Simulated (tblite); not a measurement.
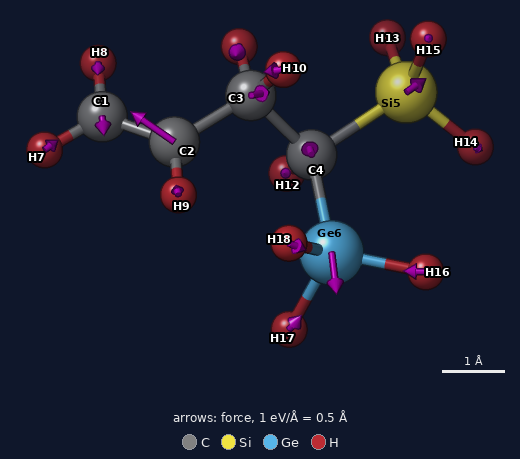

Starting geometry of C₄H₁₂GeSi with the computed forces as purple arrows. A ball-and-stick model, seen at a tilt.

Theory: GFN2-xTB geometry optimisation, gas phase (tblite). 

**Is this structure relaxed? If not, where do the atoms go?**

It isn't relaxed: the largest force vector, on a C atom, is 1.76 eV/Å. The final displacements have little in common with the starting forces (cosine between the two patterns 0.22). The largest move after the best rigid fit is that of an H atom, 1.02 Å. Largest moves by element: H 1.02 Å, C 0.26 Å, Ge 0.11 Å, Si 0.10 Å. Among the contacts that change: C–Ge 1.917 → 1.982 Å, Ge–H 1.566 → 1.502 Å, C–Si 1.868 → 1.906 Å, C–H 1.128 → 1.094 Å. Bond angles that change, for instance: C–C–H 103.8° → 109.7°, C–C–H 114.7° → 109.1°, C–C–C 119.5° → 124.8°. Among other motions, groups turn about C–Ge by about 35°. The energy falls by 45.1 kJ/mol in 131 geometry steps.

Timing: the GFN2-xTB geometry optimisation behind this (18 atoms in its input) took 1.6 s on one thread of Arm Neoverse N1, with a peak memory of 0.18 GiB. The host was shared with other jobs.
